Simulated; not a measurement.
# SnS4: what a guessed cell relaxes into, part 2 of 2

The task: take a trial cell of SnS4 to zero force and stress.

DFT PBE, scalar-relativistic, plane waves, PAW. The steps go on from the part before.

### Step 4. Second relaxation, mesh chosen anew

Input file input.yaml:

```yaml
crystal:
  lattice:
    - [-3.0728058303, 3.0728058303, 3.0728058303]
    - [3.0728058303, -3.0728058303, 3.0728058303]
    - [3.0728058303, 3.0728058303, -3.0728058303]
  atoms:
    - { symbol: Sn, position: [0.0, 0.0, 0.0] }
    - { symbol: S, position: [0.5, 0.5, 0.5] }
    - { symbol: S, position: [0.5, 0.0, 0.0] }
    - { symbol: S, position: [0.0, 0.0, 0.5] }
    - { symbol: S, position: [0.0, 0.5, 0.0] }
basis:
  ecutwfc: 420
kpoints:
  mp_grid: { grid: [10, 10, 10] }
hamiltonian:
  xc: pbe
scf:
  occupations: { method: gaussian, width: 0.1 }
output:
  forces: true
  stress: true
  eigenvalues: true
  write_density: true
  write_potential: true
  elf: true
  volumetric_format: npy
relax:
  adjacent_minimum: "off"
  f_tol: 0.01
  max_steps: 80
  cell: { stress_tol: 0.05 }
```

The run is started by

```
> dft run input.yaml --threads 1 --pin off --max-ram 2560MiB --backend cpu --events-out ev --progress --plain --runs-dir out
```

The program printed:

```text
Warning: RAYON_NUM_THREADS=1 ignored (pool sized by the plan → 1); use --threads N
Engine: dft, aarch64-unknown-linux-gnu
Pseudopotentials: kind: paw
Pseudopotential: Sn, paw, valence charge 14, recommended cutoff 420 eV (normal), Sn.paw
Pseudopotential: S, paw, valence charge 6, recommended cutoff 420 eV (normal), S.paw
Functional definition: PBE
  parameter kappa = 0.804
  parameter beta = 0.06672455060314922
  exchange = pbe_x(kappa = kappa, mu = beta*pi^2/3)
  correlation = pbe_c(beta = beta)
Crystal: 5 atoms, lattice volume = 116.055 Å³
Basis set: ecut = 420 eV, 2243 PW (Γ), exchange–correlation on 72×72×72 points (8 copies of the dense FFT grid, shifted against one another)
Bands: 24, of which v1, the nominal top of the filled ones, is band 19 counted from 1 (18 counted from 0)
Symmetry: 48 space group operations
Space group: Im-3m (ITA 229), of the structure as read, at distance tolerance 4.9e-5 Å
k-points: 47 of 1000
Non-local potential: Sn, projectors of the file, l = 0: 2, l = 1: 2, l = 2: 2, l = 3: 2
Non-local potential: S, projectors of the file, l = 0: 2, l = 1: 2, l = 2: 2
PAW form: soft (Blöchl's): semilocal exchange-correlation on the pseudo side does not see the compensation charge
PAW one-centre angular grid: Sn, 590 points (default); XC on 64 Gauss nodes
PAW one-centre angular grid: S, 110 points (default); XC on 64 Gauss nodes
Initial density: superposition of atomic densities (neutral atoms: chi_scale 0, normalization atom), corrected by the library's trained network
Initial wavefunctions: pseudopotential atomic-orbital guess
Functional: x = pbe(κ = 0.804, μ = 0.2195149727645171), c = pbe(β = 0.06672455060314922)
SCF iter   1: F=—  HF=-9628.963424 eV  |F-HF|=—  |Δ(HF+E_count)|=         —  Δρ=2.61e-3  dr2=1.61e-2  ethr=1.77e-3  ⟨swp⟩=6.9  Hψ=5895  notcnv=0
preconditioner: auto → LDOS  [metal: Δε(μ)=0.022 eV  Ē_g=11.994 eV  σ=0.100 eV  W_gap=0.12  n_scr=18 (ndim 8)  ℏωp=21.2 eV  f_vac=0.032  D(μ)=5.05/eV (n_scr^D=42)  β→1.0]
SCF iter   2: F=—  HF=-9628.960952 eV  |F-HF|=—  |Δ(HF+E_count)|=   2.47e-3  Δρ=9.37e-4  dr2=9.29e-4  ethr=4.24e-5  ⟨swp⟩=2.0  Hψ=2062  notcnv=0
SCF iter   3: F=—  HF=-9628.960933 eV  |F-HF|=—  |Δ(HF+E_count)|=   1.90e-5  Δρ=1.21e-4  dr2=1.30e-5  ethr=2.44e-6  ⟨swp⟩=2.0  Hψ=1638  notcnv=0  defer=2
SCF iter   4: F=—  HF=-9628.960777 eV  |F-HF|=—  |Δ(HF+E_count)|=   1.56e-4  Δρ=2.53e-5  dr2=7.88e-7  ethr=3.43e-8  ⟨swp⟩=2.0  Hψ=1794  notcnv=0  defer=2
iter 5 did not close the SCF: its close was put off for the readings that it lacked (scf_convergence_deferred on its scf_iter line)
SCF iter   5: F=-9628.960778 eV  HF=-9628.960778 eV  |F-HF|=3.60e-8  |Δ(HF+E_count)|=   1.37e-6  Δρ=6.27e-6  dr2=4.02e-8  ethr=2.07e-9  ⟨swp⟩=2.0  Hψ=2009  notcnv=0  defer=2
SCF iter   6: F=-9628.960778 eV  HF=-9628.960778 eV  |F-HF|=5.29e-10  |Δ(HF+E_count)|=   1.23e-8  Δρ=1.31e-6  dr2=1.81e-9  ethr=1.06e-10  ⟨swp⟩=7.7  Hψ=7573  notcnv=0
SCF 1 converged in 6 iterations: F = -9628.960778 eV  dr2 = 1.81e-9
relax step   1: F+E_penalty+E_count = -9628.96077834 eV  Δ(F+E_penalty+E_count) = +0.000e0 eV  max|allowed force component| = 1.446e-30 eV/Å  Δτ_max = 0.0000 Å  P = +0.039 GPa  Ω = 116.055 Å³  (6 SCF iters, dr2 threshold 1.00e-7 eV, accepted)
Initial density: handed on by an earlier stage of this run
Initial wavefunctions: pseudopotential atomic-orbital guess (no wavefunctions were taken with the density)
iter 1 solved again at ethr=3.63e-7 eV; its pass at ethr=3.10e-3 eV (dr2=1.38e-4 eV) is discarded
SCF iter   1: F=—  HF=-9628.960955 eV  |F-HF|=—  |Δ(HF+E_count)|=         —  Δρ=2.71e-6  dr2=7.59e-9  ethr=3.63e-7  ⟨swp⟩=3.4  Hψ=8952  notcnv=0
eigensolver tolerance schedule: the retry pair's looser diagonalisation over-reported the residual by 18169.66 of it (diagonalisation noise at an unbounded share of the residual, at the tolerance the schedule requests for it); recorded, not acted on — ethr = c·dr2/N_el stays at c = 1.0e-1
preconditioner: auto → LDOS  [metal: Δε(μ)=0.025 eV  Ē_g=7.812 eV  σ=0.100 eV  W_gap=0.14  n_scr=18 (ndim 8)  ℏωp=18.2 eV  f_vac=0.025  D(μ)=5.01/eV (n_scr^D=42)  β→1.0]
SCF iter   2: F=—  HF=-9628.960778 eV  |F-HF|=—  |Δ(HF+E_count)|=   1.76e-4  Δρ=2.63e-6  dr2=5.02e-9  ethr=2.00e-11  ⟨swp⟩=3.6  Hψ=2890  notcnv=0
SCF iter   3: F=—  HF=-9628.960778 eV  |F-HF|=—  |Δ(HF+E_count)|=   2.45e-9  Δρ=7.74e-7  dr2=7.72e-10  ethr=1.32e-11  ⟨swp⟩=2.3  Hψ=1796  notcnv=0
SCF iter   4: F=—  HF=-9628.960778 eV  |F-HF|=—  |Δ(HF+E_count)|=  1.51e-10  Δρ=3.97e-7  dr2=1.61e-10  ethr=2.03e-12  ⟨swp⟩=1.9  Hψ=1278  notcnv=0
SCF iter   5: F=-9628.960778 eV  HF=-9628.960778 eV  |F-HF|=3.64e-12  |Δ(HF+E_count)|=  4.55e-11  Δρ=2.76e-8  dr2=7.65e-13  ethr=1.00e-12  ⟨swp⟩=7.0  Hψ=5654  notcnv=0
SCF 2 converged in 5 iterations: F = -9628.960778 eV  dr2 = 7.65e-13
relax step   2: F+E_penalty+E_count = -9628.96077834 eV  Δ(F+E_penalty+E_count) = -8.331e-10 eV  max|allowed force component| = 2.814e-30 eV/Å  Δτ_max = 0.0000 Å  P = +0.038 GPa  Ω = 116.055 Å³  stress off target by 3.85e-2 GPa  SCF on the basis re-selected at this cell (its energy is not comparable with the rows above)  (5 SCF iters)
basis re-selected at this cell: Δ(F+E_penalty+E_count) = -8.331e-10 eV, ΔP = -0.000 GPa vs the last step (what re-selecting the basis moved, of the pressure what is left beyond the Pulay correction that the steps carried, after the strain that the cell walked since its last selection, with what the two solves' SCF thresholds leave and, on support functions, any second-order correction that the steps lacked; it is no measure of the basis error at this ecutwfc). This SCF's stress stands 3.85e-2 GPa from its target on what of the cell is left free (relax.cell.stress_tol is 5.00e-2 GPa) and its largest allowed force component is 2.81e-30 eV/Å (relax.f_tol is 1.00e-2 eV/Å): within both
SCF converged after 5 iterations
Free energy (F): -9628.960778 eV
Harris-Foulkes:  -9628.960778 eV  (|F-HF|=3.64e-12)
Internal energy: -9628.935718 eV  (E = F + TS)
E sigma→0 (E₀):  -9628.948248 eV
Entropy (-TS):   -0.025060 eV (-5.012 meV/atom)
Fermi energy:    5.736966 eV
--- Per-component energies (eV) ---
  E_band       = -154.642930
  E_kinetic    = 601.865327
  E_local      = -1781.522939  (includes V_loc(G=0)·N_el)
  E_nonlocal   = 85.305477
  E_hartree    = 877.665243
  E_xc         = -763.734986
  E_vxc        = -436.364125  (∫ρ·V_xc dr)
  E_paw        = -6539.882280  (= ΣΔE_a)
  E_vpaw       = -379.257164  (= ΣTr[D̂ρ^β])
  E_aug_tail   = 0.000006  (compensation charges beyond the density's cutoff)
  E_ewald      = -2108.631567
  E_smearing   = -0.025060  (= −TS)
  E_closure    = -0.000000  (closes the sum)
  Σ components = -9628.960778   (vs F -9628.960778, Δ=0.00e0)
--- Forces (eV/Å), atoms counted from 1 ---
  atom   1  Sn    -0.00000000     0.00000000     0.00000000
  atom   2  S      0.00000000    -0.00000000     0.00000000
  atom   3  S      0.00000000    -0.00000000    -0.00000000
  atom   4  S      0.00000000    -0.00000000    -0.00000000
  atom   5  S      0.00000000    -0.00000000     0.00000000
  max |Σ_I F_I| component: 4.70e-30 eV/Å
--- Stress (GPa, compression-positive) ---
        0.038491      -0.000000       0.000000
       -0.000000       0.038491       0.000000
       -0.000000       0.000000       0.038491
  P = ⅓ Tr σ = 0.0385 GPa (0.385 kbar)
--- Band table (eV; the first three rows and the last of 47) ---
  k-point 0: bands = ["-15.8960", "-15.8960", "-15.8960", "-15.8270", "-15.8270", "-8.6167", "-5.6590", "-5.6590", "-5.6590", "0.1497", "0.1497", "0.1497", "1.3513", "2.3800", "2.3800", "2.3800", "5.6656", "5.6656", "5.6656", "6.1369", "7.3446", "7.3446", "9.9913", "9.9913"]
  k-point 1: bands = ["-15.8960", "-15.8953", "-15.8946", "-15.8271", "-15.8270", "-8.5631", "-5.7521", "-5.7023", "-5.6702", "-0.2094", "0.1674", "0.3050", "1.8865", "2.3914", "2.4010", "2.4860", "5.4970", "5.5322", "5.7009", "6.0283", "7.1910", "7.2747", "10.1320", "10.1721"]
  k-point 2: bands = ["-15.8962", "-15.8937", "-15.8909", "-15.8272", "-15.8272", "-8.4044", "-6.0157", "-5.8101", "-5.6991", "-0.6875", "0.2128", "0.7432", "2.4281", "2.4752", "2.7951", "2.8376", "5.0668", "5.2538", "5.6630", "5.8227", "6.7623", "7.1016", "10.5291", "10.6888"]
  k-point 46: bands = ["-15.8818", "-15.8818", "-15.8818", "-15.8286", "-15.8286", "-7.0231", "-7.0231", "-7.0231", "-4.7273", "-3.7484", "1.2131", "1.2131", "2.8577", "2.8577", "2.8577", "6.1802", "6.1802", "6.1802", "6.7630", "6.7630", "6.7630", "7.9449", "7.9449", "7.9449"]
--- Relaxed structure (1 steps of the walk, 1 accepted, 1 SCFs on fresh bases) ---
  F+E_penalty+E_count = -9628.96077834 eV   max|allowed force component| = 2.814e-30 eV/Å   (the final SCF, on the basis selected at the relaxed cell)
  cell:  # Å, volume = 116.0554 Å³
    - [-3.0728058303, 3.0728058303, 3.0728058303]
    - [3.0728058303, -3.0728058303, 3.0728058303]
    - [3.0728058303, 3.0728058303, -3.0728058303]
  atoms:
    - { symbol: Sn, position: [0.0, 0.0, 0.0] }
    - { symbol: S, position: [0.5, 0.5, 0.5] }
    - { symbol: S, position: [0.5, 0.0, 0.0] }
    - { symbol: S, position: [0.0, 0.0, 0.5] }
    - { symbol: S, position: [0.0, 0.5, 0.0] }
```

Wall time 14 s (1 thread of Arm Neoverse V2, shared host); peak memory 0.42 GiB.

The steps of the relaxation:

```
step  E - E(step 1) (eV/cell)  largest force component (eV/Å)  pressure (GPa)  volume (Å³)
   1                   0.0000                          0.0000            0.04       116.06
   2                   0.0000                          0.0000            0.04       116.06
```

Step 1 is the start. Step 2 repeats the geometry before it on a plane-wave basis chosen anew for that cell, so its energy need not be comparable with the rows above.

Lengths and angles in the start's conventional setting:

|  | before | after | change |
| --- | --- | --- | --- |
| a (Å) | 6.146 | 6.146 | 0.0 % |
| b (Å) | 6.146 | 6.146 | 0.0 % |
| c (Å) | 6.146 | 6.146 | 0.0 % |
| volume (Å³/atom) | 23.21 | 23.21 | 0.0 % |
| shortest distance (Å) | 2.661 | 2.661 | 0.0 % |
| space group (0.01 Å) | Im-3m | Im-3m | same |

The run keeps the 48 symmetry operations of the start, so it could not have lowered the symmetry.

Axes a, b and c in the maps are those of this run's conventional cell (a, b, c = 6.146, 6.146, 6.146 Å).

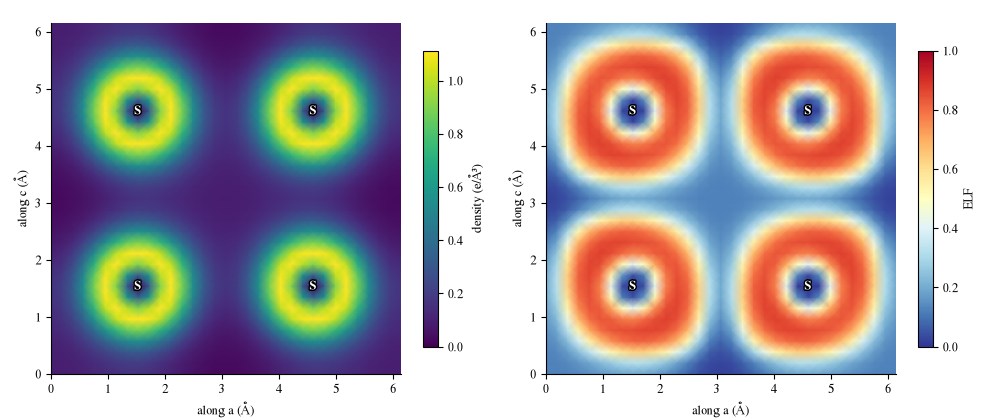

Density (left) and ELF (right) in a lattice plane of the grid's cell (edges 6.15 and 6.15 Å, at 0.250 of the third edge), which holds S. Only atoms in the plane are labelled. Both are smooth fields of the valence electrons: close to the nuclei they are not physical.

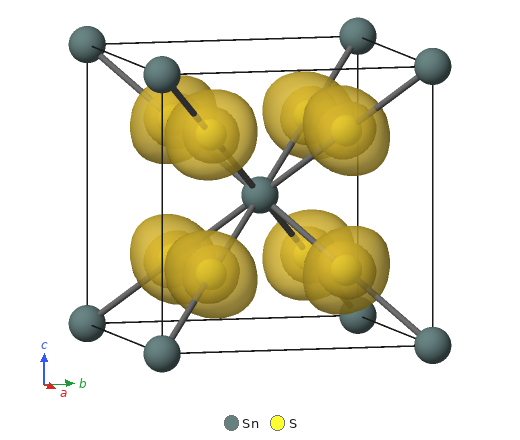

Surface of ELF = 0.81, drawn in one cell.

Outside the cores ELF peaks at 0.87 in the shell around S, 0.8 Å from S.

### Step 5. Variant: preconditioner ldos, scf.algorithm density_mixing

Edit input.yaml of step 4 so:

```diff
@@ -19,10 +19,8 @@
   occupations: { method: gaussian, width: 0.1 }
+  mixing: { preconditioner: ldos }
+  algorithm: density_mixing
 output:
   forces: true
+  eigenvalues: true
   stress: true
-  eigenvalues: true
-  write_density: true
-  write_potential: true
-  elf: true
-  volumetric_format: npy
 relax:
```

The run is started by

```
> dft run input.yaml --threads 1 --pin off --max-ram 2560MiB --backend cpu --events-out ev --progress --plain --runs-dir out
```

The program printed:

```text
Warning: RAYON_NUM_THREADS=1 ignored (pool sized by the plan → 1); use --threads N
[... 9 set-up lines as earlier in the session ...]
Crystal: 5 atoms, lattice volume = 116.055 Å³
Basis set: ecut = 420 eV, 2243 PW (Γ), exchange–correlation on 72×72×72 points (8 copies of the dense FFT grid, shifted against one another)
Bands: 24, of which v1, the nominal top of the filled ones, is band 19 counted from 1 (18 counted from 0)
[... 2 set-up lines as earlier in the session ...]
k-points: 47 of 1000
[... 8 set-up lines as earlier in the session ...]
SCF iter   1: F=—  HF=-9628.963424 eV  |F-HF|=—  |Δ(HF+E_count)|=         —  Δρ=2.61e-3  dr2=1.61e-2  ethr=1.77e-3  ⟨swp⟩=6.9  Hψ=5895  notcnv=0
SCF iter   2: F=—  HF=-9628.960952 eV  |F-HF|=—  |Δ(HF+E_count)|=   2.47e-3  Δρ=9.37e-4  dr2=9.29e-4  ethr=4.24e-5  ⟨swp⟩=2.0  Hψ=2062  notcnv=0
SCF iter   3: F=—  HF=-9628.960933 eV  |F-HF|=—  |Δ(HF+E_count)|=   1.90e-5  Δρ=1.21e-4  dr2=1.30e-5  ethr=2.44e-6  ⟨swp⟩=2.0  Hψ=1638  notcnv=0  defer=2
SCF iter   4: F=—  HF=-9628.960777 eV  |F-HF|=—  |Δ(HF+E_count)|=   1.56e-4  Δρ=2.53e-5  dr2=7.88e-7  ethr=3.43e-8  ⟨swp⟩=2.0  Hψ=1794  notcnv=0  defer=2
iter 5 did not close the SCF: its close was put off for the readings that it lacked (scf_convergence_deferred on its scf_iter line)
SCF iter   5: F=-9628.960778 eV  HF=-9628.960778 eV  |F-HF|=3.60e-8  |Δ(HF+E_count)|=   1.37e-6  Δρ=6.27e-6  dr2=4.02e-8  ethr=2.07e-9  ⟨swp⟩=2.0  Hψ=2009  notcnv=0  defer=2
SCF iter   6: F=-9628.960778 eV  HF=-9628.960778 eV  |F-HF|=5.29e-10  |Δ(HF+E_count)|=   1.23e-8  Δρ=1.31e-6  dr2=1.80e-9  ethr=1.06e-10  ⟨swp⟩=4.0  Hψ=4631  notcnv=0
SCF 1 converged in 6 iterations: F = -9628.960778 eV  dr2 = 1.80e-9
relax step   1: F+E_penalty+E_count = -9628.96077834 eV  Δ(F+E_penalty+E_count) = +0.000e0 eV  max|allowed force component| = 1.676e-30 eV/Å  Δτ_max = 0.0000 Å  P = +0.039 GPa  Ω = 116.055 Å³  (6 SCF iters, dr2 threshold 1.00e-7 eV, accepted)
[... 2 set-up lines as earlier in the session ...]
iter 1 solved again at ethr=3.63e-7 eV; its pass at ethr=3.10e-3 eV (dr2=1.38e-4 eV) is discarded
SCF iter   1: F=—  HF=-9628.960955 eV  |F-HF|=—  |Δ(HF+E_count)|=         —  Δρ=2.71e-6  dr2=7.59e-9  ethr=3.63e-7  ⟨swp⟩=3.4  Hψ=8952  notcnv=0
eigensolver tolerance schedule: the retry pair's looser diagonalisation over-reported the residual by 18169.66 of it (diagonalisation noise at an unbounded share of the residual, at the tolerance the schedule requests for it); recorded, not acted on — ethr = c·dr2/N_el stays at c = 1.0e-1
SCF iter   2: F=—  HF=-9628.960778 eV  |F-HF|=—  |Δ(HF+E_count)|=   1.76e-4  Δρ=2.63e-6  dr2=5.02e-9  ethr=2.00e-11  ⟨swp⟩=3.6  Hψ=2890  notcnv=0
SCF iter   3: F=—  HF=-9628.960778 eV  |F-HF|=—  |Δ(HF+E_count)|=   2.45e-9  Δρ=7.74e-7  dr2=7.72e-10  ethr=1.32e-11  ⟨swp⟩=2.3  Hψ=1796  notcnv=0
SCF iter   4: F=—  HF=-9628.960778 eV  |F-HF|=—  |Δ(HF+E_count)|=  1.51e-10  Δρ=3.97e-7  dr2=1.61e-10  ethr=2.03e-12  ⟨swp⟩=1.9  Hψ=1278  notcnv=0
SCF iter   5: F=-9628.960778 eV  HF=-9628.960778 eV  |F-HF|=1.82e-12  |Δ(HF+E_count)|=  4.55e-11  Δρ=2.76e-8  dr2=7.66e-13  ethr=1.00e-12  ⟨swp⟩=5.2  Hψ=4321  notcnv=0
SCF 2 converged in 5 iterations: F = -9628.960778 eV  dr2 = 7.66e-13
relax step   2: F+E_penalty+E_count = -9628.96077834 eV  Δ(F+E_penalty+E_count) = -8.331e-10 eV  max|allowed force component| = 2.945e-30 eV/Å  Δτ_max = 0.0000 Å  P = +0.038 GPa  Ω = 116.055 Å³  stress off target by 3.85e-2 GPa  SCF on the basis re-selected at this cell (its energy is not comparable with the rows above)  (5 SCF iters)
basis re-selected at this cell: Δ(F+E_penalty+E_count) = -8.331e-10 eV, ΔP = -0.000 GPa vs the last step (what re-selecting the basis moved, of the pressure what is left beyond the Pulay correction that the steps carried, after the strain that the cell walked since its last selection, with what the two solves' SCF thresholds leave and, on support functions, any second-order correction that the steps lacked; it is no measure of the basis error at this ecutwfc). This SCF's stress stands 3.85e-2 GPa from its target on what of the cell is left free (relax.cell.stress_tol is 5.00e-2 GPa) and its largest allowed force component is 2.95e-30 eV/Å (relax.f_tol is 1.00e-2 eV/Å): within both
SCF converged after 5 iterations
Free energy (F): -9628.960778 eV
Harris-Foulkes:  -9628.960778 eV  (|F-HF|=1.82e-12)
Internal energy: -9628.935718 eV  (E = F + TS)
E sigma→0 (E₀):  -9628.948248 eV
Entropy (-TS):   -0.025060 eV (-5.012 meV/atom)
Fermi energy:    5.736966 eV
--- Per-component energies (eV) ---
  E_band       = -154.642930
  E_kinetic    = 601.865327
  E_local      = -1781.522939  (includes V_loc(G=0)·N_el)
  E_nonlocal   = 85.305477
  E_hartree    = 877.665243
  E_xc         = -763.734986
  E_vxc        = -436.364125  (∫ρ·V_xc dr)
  E_paw        = -6539.882280  (= ΣΔE_a)
  E_vpaw       = -379.257164  (= ΣTr[D̂ρ^β])
  E_aug_tail   = 0.000006  (compensation charges beyond the density's cutoff)
  E_ewald      = -2108.631567
  E_smearing   = -0.025060  (= −TS)
  E_closure    = 0.000000  (closes the sum)
  Σ components = -9628.960778   (vs F -9628.960778, Δ=0.00e0)
--- Forces (eV/Å), atoms counted from 1 ---
  atom   1  Sn    -0.00000000     0.00000000    -0.00000000
  atom   2  S      0.00000000    -0.00000000    -0.00000000
  atom   3  S      0.00000000    -0.00000000     0.00000000
  atom   4  S      0.00000000    -0.00000000    -0.00000000
  atom   5  S      0.00000000    -0.00000000     0.00000000
  max |Σ_I F_I| component: 4.54e-30 eV/Å
--- Stress (GPa, compression-positive) ---
        0.038491      -0.000000      -0.000000
        0.000000       0.038491       0.000000
        0.000000       0.000000       0.038491
  P = ⅓ Tr σ = 0.0385 GPa (0.385 kbar)
--- Band table (eV; the first three rows and the last of 47) ---
  k-point 0: bands = ["-15.8960", "-15.8960", "-15.8960", "-15.8270", "-15.8270", "-8.6167", "-5.6590", "-5.6590", "-5.6590", "0.1497", "0.1497", "0.1497", "1.3513", "2.3800", "2.3800", "2.3800", "5.6656", "5.6656", "5.6656", "6.1369", "7.3446", "7.3446", "9.9913", "9.9913"]
  k-point 1: bands = ["-15.8960", "-15.8953", "-15.8946", "-15.8271", "-15.8270", "-8.5631", "-5.7521", "-5.7023", "-5.6702", "-0.2094", "0.1674", "0.3050", "1.8865", "2.3914", "2.4010", "2.4860", "5.4970", "5.5322", "5.7009", "6.0283", "7.1910", "7.2747", "10.1320", "10.1721"]
  k-point 2: bands = ["-15.8962", "-15.8937", "-15.8909", "-15.8272", "-15.8272", "-8.4044", "-6.0157", "-5.8101", "-5.6991", "-0.6875", "0.2128", "0.7432", "2.4281", "2.4752", "2.7951", "2.8376", "5.0668", "5.2538", "5.6630", "5.8227", "6.7623", "7.1016", "10.5291", "10.6888"]
  k-point 46: bands = ["-15.8818", "-15.8818", "-15.8818", "-15.8286", "-15.8286", "-7.0231", "-7.0231", "-7.0231", "-4.7273", "-3.7484", "1.2131", "1.2131", "2.8577", "2.8577", "2.8577", "6.1802", "6.1802", "6.1802", "6.7630", "6.7630", "6.7630", "7.9449", "7.9449", "7.9449"]
--- Relaxed structure (1 steps of the walk, 1 accepted, 1 SCFs on fresh bases) ---
  F+E_penalty+E_count = -9628.96077834 eV   max|allowed force component| = 2.945e-30 eV/Å   (the final SCF, on the basis selected at the relaxed cell)
  cell:  # Å, volume = 116.0554 Å³
    - [-3.0728058303, 3.0728058303, 3.0728058303]
    - [3.0728058303, -3.0728058303, 3.0728058303]
    - [3.0728058303, 3.0728058303, -3.0728058303]
  atoms:
    - { symbol: Sn, position: [0.0, 0.0, 0.0] }
    - { symbol: S, position: [0.5, 0.5, 0.5] }
    - { symbol: S, position: [0.5, 0.0, 0.0] }
    - { symbol: S, position: [0.0, 0.0, 0.5] }
    - { symbol: S, position: [0.0, 0.5, 0.0] }
```

Wall time 13 s (1 thread of Arm Neoverse V2, shared host); peak memory 0.41 GiB.

```csv
run,ending,energy change,pressure (GPa),gap (eV),force (eV/Å),cycles,time
step 4,converged,0,0.0,0.00,0.00,-,14 s
variant,converged,0.0 meV/atom,0.0,0.00,0.00,-,13 s
```

Energy and cycle count are those of the reference, so the change (mixing and solver) left the result and the number of cycles as they were.

### Step 6. What came out

This closing draws on all 2 parts. Changes of volume or cell count from the first structure of part 1.

| quantity | value |
| --- | --- |
| symmetry at the end (tolerance 0.05 Å) | space group Im-3m (No. 229) |
| conventional cell | a = 6.146 Å, b = 6.146 Å, c = 6.146 Å, α = 90.00°, β = 90.00°, γ = 90.00° |
| volume | 23.21 Å³/atom |
| energy over the elements, grey Sn | +0.70 eV/atom |
| gap on the mesh | none (metal) |

In words: The space group Im-3m (No. 229) is kept, and the volume per atom shrinks by 1.2 % from the first guess. The formation energy is positive, so the separate elements lie lower. No finished test with a distortion of lower symmetry is shown, so the end may be a saddle point.
